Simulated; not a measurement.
# Two runs on C2H5FNSi

System: C2H5FNSi, multiplicity 2.
Method of run A: UKS SPW92/def2-TZVPP.

The geometry comes from this level: PBE0-D4/def2-TZVP. Text and figures count atoms from 1; the logs count them from 0 in places.

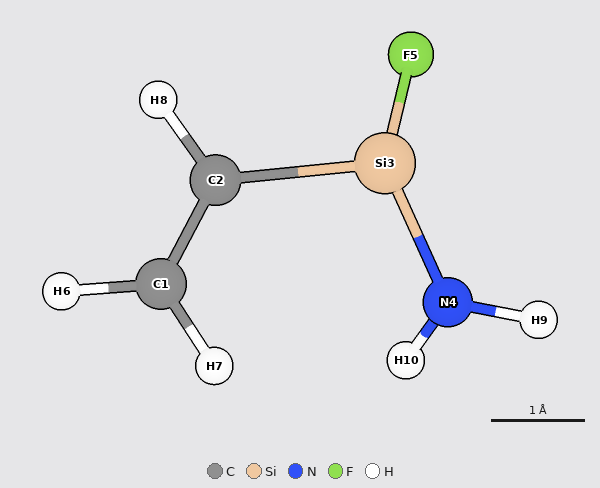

**Figure 1.** The structure (ball-and-stick view, seen at a tilt; atoms are numbered from 1 in the order of the input). Bond lengths as drawn: C–C 1.33 Å, C–H 1.09 Å, C–Si 1.85 Å, F–Si 1.61 Å, H–N 1.01 Å and N–Si 1.70 Å.

### Input, run A
```yaml
crystal:
  periodic: [false, false, false]
  atoms:
    - {symbol: C, position_ang: [-0.738328, 1.181180, -0.941933]}
    - {symbol: C, position_ang: [-0.674199, -0.150418, -0.916980]}
    - {symbol: Si, position_ang: [0.665958, -1.076581, -0.046202]}
    - {symbol: N, position_ang: [1.160306, -0.187034, 1.316747]}
    - {symbol: F, position_ang: [0.086702, -2.544310, 0.286282]}
    - {symbol: H, position_ang: [-1.512538, 1.711641, -1.489140]}
    - {symbol: H, position_ang: [-0.013912, 1.795413, -0.414643]}
    - {symbol: H, position_ang: [-1.408315, -0.721518, -1.482216]}
    - {symbol: H, position_ang: [2.016613, -0.382512, 1.806147]}
    - {symbol: H, position_ang: [0.500911, 0.322940, 1.884938]}
basis:
  gaussian: {orbitals: def2-TZVPP}
magnetization: {spin_polarized: true, initial_magnetization: 1}
hamiltonian: {xc: lda}
output: {orbitals: {seedname: orbitals}}
```

Hardware: 4 CPU threads, shared host.

### Output (run A)
```
Functional definition: SPW92
  exchange = slater_x
  correlation = pw_c
1254 factors; their error is unknown
mean field evaluation 1: about -14134.1304 eV, gradient 7.8e1 eV
mean field evaluation 2: about -13981.1290 eV, gradient 1.6e2 eV
mean field evaluation 4: about -14152.2967 eV, gradient 4.2e1 eV
mean field evaluation 8: about -14162.6372 eV, gradient 7.6e-1 eV
mean field evaluation 16: about -14162.6158 eV, gradient 4.7e-3 eV
mean field -14162.61584191 eV, -520.4665324245 hartree, gradient 2.4e-5 eV, S^2 0.751340; 0 other end points of the search recorded, 0 dependent functions left out
reference -14162.61588005 eV, -520.4665338259 hartree; 24, 23 occupied and 212, 213 virtual orbitals, 1254 factors
Total energy: -14162.61588005 eV, -520.4665338259 hartree
```

Run B used a changed input.

### The two runs side by side

```tsv
quantity	run A	run B
outcome	converged	converged
total energy (hartree)	−520.466534	−523.323054
HOMO (eV)	−4.61	−7.89
LUMO (eV)	−3.39	−0.21
⟨S²⟩	0.751	0.754
basis functions	236	236
wall time (shared host)	1.8 s	10 s
```

Which change of the input explains these differences?

The change (lines with − go, lines with + come):
```diff
-hamiltonian: {xc: lda}
+hamiltonian: {xc: {name: wB97X-V}}
```

The total energies belong to different methods, so their difference says nothing on which is more stable or more accurate. The HOMO goes from −4.61 to −7.89 eV. The LUMO goes from −3.39 to −0.21 eV.

### Output (run B)
```
Functional definition: wB97X-V
  parameter omega = 0.3/bohr
  parameter cx = 0.167
  parameter cx1 = 0.603
  parameter cx2 = 1.194
  parameter css0 = 0.556
  parameter css1 = -0.257
  parameter cos0 = 1.219
  parameter cos1 = -1.850
  parameter b = 6.0
  parameter c = 0.01
  exchange = spin_sum(e_x_unif_sr(omega)*poly(b97_u_x, 1 - cx, cx1, cx2)) + cx*exact_x_sr(omega) + exact_x_lr(omega)
  correlation = spin_sum(e_c_pw_same_spin*poly(b97_u_same, css0, css1))
      + integral(e_c_pw_opposite_spin*poly(b97_u_opposite, cos0, cos1)) + vv10(b, c)
1257 factors; their error is unknown
292 factors; integrals over basis functions are off by at most 9.4e-6 eV
mean field evaluation 1: about -14232.3255 eV, gradient 4.4e1 eV
mean field evaluation 2: about -14234.5148 eV, gradient 4.0e1 eV
mean field evaluation 4: about -14240.2725 eV, gradient 2.1e0 eV
mean field evaluation 8: about -14240.3354 eV, gradient 1.7e-1 eV
mean field evaluation 16: about -14240.3458 eV, gradient 4.0e-3 eV
mean field -14240.34575400 eV, -523.3230540066 hartree, gradient 2.8e-5 eV, S^2 0.754062; 0 other end points of the search recorded, 0 dependent functions left out
reference -14240.34575274 eV, -523.3230539600 hartree; 24, 23 occupied and 212, 213 virtual orbitals, 1257 factors
Total energy: -14240.34575274 eV, -523.3230539600 hartree
```

Hardware used for the timed runs behind this: 4 threads of Arm Neoverse V2 (where recorded). Some machines were shared with other jobs. The program was a development build.
